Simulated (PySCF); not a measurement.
# SiH3: one change and its effect

System: SiH3, charge +1, SMILES [SiH3+].
Method of run 1: RKS PBE-D4/def2-TZVPP (PySCF 2.14.0).

The geometry comes from this level: PBE0-D4/def2-TZVPP. Text and figures count atoms from 1; the logs count them from 0 in places.

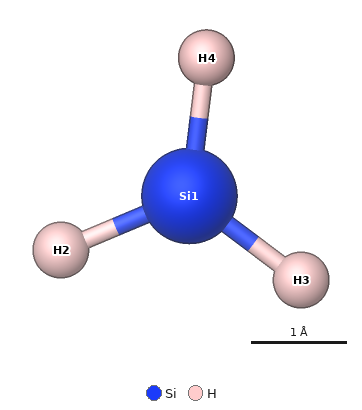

Fig. 1: The structure (ball-and-stick view, seen on its broad side; atoms are numbered from 1 in the order of the input). Bond lengths as drawn: H–Si 1.47 Å.

**Input file, run 1**
```python
import json, numpy as np
from pyscf import gto, scf, dft, mp, cc, lib
mol = gto.M(atom="""
Si     0.000017     0.000005     0.000126
H     -0.116768     1.466816     0.036512
H     -1.199328    -0.837984     0.160876
H      1.316084    -0.628814    -0.197494
""", basis='def2-TZVPP', charge=1, spin=0, verbose=3, max_memory=4000)
def mean_field(mol):
    mf = dft.RKS(mol, xc='pbe').density_fit()
    mf.grids.level = 3
    mf.disp = "d4"
    mf.conv_tol = 1e-10; mf.chkfile = None; mf.max_cycle = 100
    return mf
last = {}
def solved(mol):
    mf = mean_field(mol); mf.kernel(last.get('dm'))
    if not mf.converged: mf = mf.newton().run(mf.mo_coeff, mf.mo_occ).undo_soscf()
    assert mf.converged
    last['dm'] = mf.make_rdm1()
    return mf
out = {}
def energy(mol, gradient=False):
    mf = out['mf'] = solved(mol)
    e = mf.e_tot
    out.update(e=e, ref=mf.e_tot)
    if not gradient: return e
    return e, mf.nuc_grad_method().kernel()
print('Total energy: %.8f Eh' % energy(mol))
mf = out.pop('mf')
out['dipole'] = mf.dip_moment(unit='Debye').tolist()
out['x'] = mol.atom_coords(unit='angstrom').tolist()
json.dump(out, open('result.json', 'w'))
```

Command:
```bash
OMP_NUM_THREADS=2 python input.py
```

Hardware: 2 threads of Intel Xeon @ 2.50GHz (Skylake/Cascade Lake), 12 GiB of memory available, shared host.

**Output (run 1)**
```
converged SCF energy = -290.776224931801
Total energy: -290.77622493 Eh
WARN: System has nonzero charge 1; the dipole moment is origin-dependent.
Location of origin: [0. 0. 0.]
Dipole moment(X, Y, Z, Debye):  0.00011,  0.00002,  0.00084
```

For run 2 the input was changed thus:
```diff
-    mf = dft.RKS(mol, xc='pbe').density_fit()
+    mf = dft.RKS(mol, xc='b3lyp').density_fit()
```

How does run 2 compare with run 1?

The total energies belong to different methods, so their difference says nothing on which is more stable or more accurate. The functional changes from PBE to b3lyp.

**Output (run 2)**
```
converged SCF energy = -290.964438808603
Total energy: -290.96443881 Eh
WARN: System has nonzero charge 1; the dipole moment is origin-dependent.
Location of origin: [0. 0. 0.]
Dipole moment(X, Y, Z, Debye):  0.00011,  0.00002,  0.00086
```

**The two runs side by side**

| quantity | run 1 | run 2 |
| --- | --- | --- |
| outcome | converged | converged |
| total energy (hartree) | −290.776225 | −290.964439 |
| wall time (shared host) | 3.2 s | 3.1 s |
